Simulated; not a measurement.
System: C2H3BSn (SMILES [BH]1[C]2=[Sn]1[CH2]2).

```xyz
7

C    -0.9519   -0.3382    0.2414
C    -1.1347    0.5873    1.2671
B    -0.3373   -0.9048   -0.8713
Sn    0.7955    1.0254   -0.1912
H    -1.9140    1.3565    1.1899
H    -0.8465    0.3402    2.2971
H    -0.2342   -1.7258   -1.7244
```

Geometry: B3LYP-D3(BJ)/def2-SVP; core potentials replace the inner electrons of Sn.

These are results of isolated molecule in a Gaussian basis; Kohn-Sham density functional theory, functional PBE0, not measurements.

### What will maps of the electron density and electron localisation function show?

C–B (1.39 Å): ρ is about 1.7 e/Å³ halfway; the ELF peaks at about 0.90 between the atoms: a covalent bond.
C–C (1.39 Å): the density is about 2.1 e/Å³ at the midpoint; the ELF peaks at about 0.95 between the atoms, as expected for a covalent bond.
C–Sn (2.26 Å): ρ is about 0.47 e/Å³ halfway; the ELF peaks at about 0.55 in the valence shell of C, 0.7 Å from its nucleus, and drops to about 0.15 between the two atoms.
Sn–B (2.34 Å): ρ at the midpoint is about 0.5 e/Å³; the ELF peaks at about 0.70 in the valence shell of B, 0.8 Å from its nucleus, and drops to about 0.20 between the two atoms.

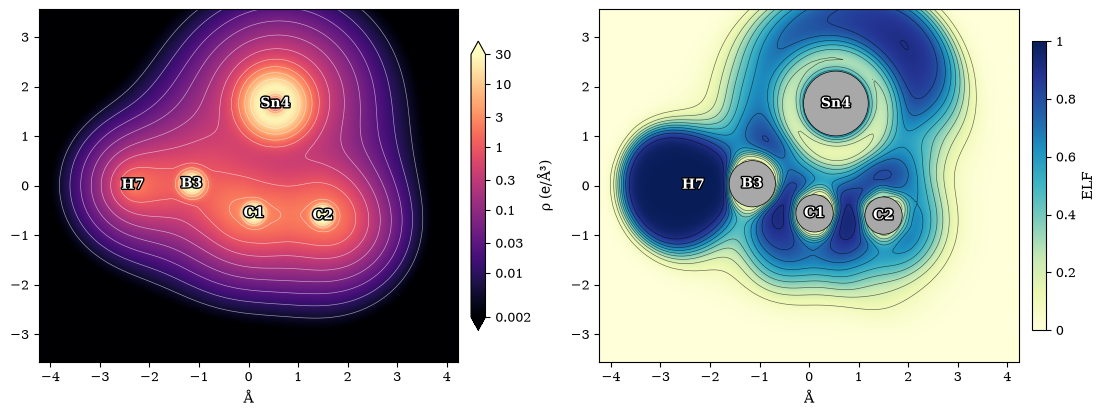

Computed electron density and electron localisation function on the plane of atoms Sn4, B3 and H7, in this order. Grey discs cover the atomic cores in the ELF map. 

The run behind this (7 atoms in its input) took 5.4 s of wall time on 2 threads of Arm Neoverse V2. The command was `dft run input.yaml --threads 2 --pin off --max-ram 4350MiB --events-out events.jsonl --progress --plain --runs-dir runs`. The host was shared, and the program was a development build.
